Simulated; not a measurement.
# Neighbours in CaTiO₃, shell by shell

CaTiO₃ (space group R3̄c, No. 167), with a = 5.409 Å and c = 13.129 Å. This is the relaxed structure, by PBEsol.

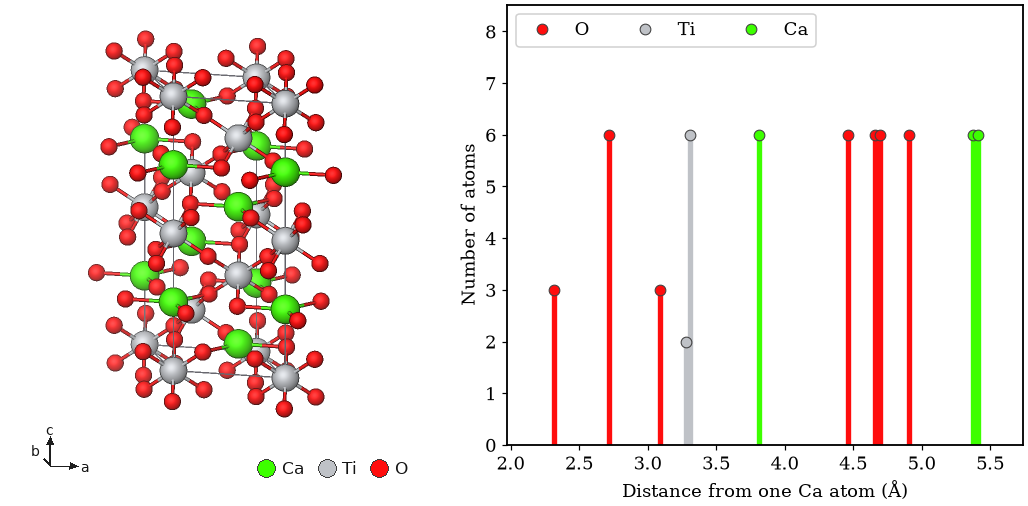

Counting outward from one Ca, the atoms come in shells: 3 O at 2.32 Å, 6 O at 2.72 Å, 3 O at 3.09 Å and 2 Ti at 3.28 Å. These are the distances at which a pair distribution function of the crystal peaks. The nearest other Ca atoms lie 3.81 Å away, 1.64 times as far as the first shell.

| distance (Å) | element | atoms |
| --- | --- | --- |
| 2.321 | O | 3 |
| 2.715 | O | 6 |
| 3.088 | O | 3 |
| 3.282 | Ti | 2 |
| 3.309 | Ti | 6 |
| 3.813 | Ca | 6 |
| 4.464 | O | 6 |
| 4.662 | O | 6 |
| 4.700 | O | 6 |
| 4.906 | O | 6 |
| 5.376 | Ca | 6 |
| 5.409 | Ca | 6 |

This arrangement was built for the calculation; it isn't taken from a measured crystal.

Run time: 6.2 s on 8 threads of Intel Xeon at 2.70GHz, shared host (cell relaxation, PBEsol, CaTiO3, 10 atoms, k-mesh 6×6×6, cutoff 420 eV).
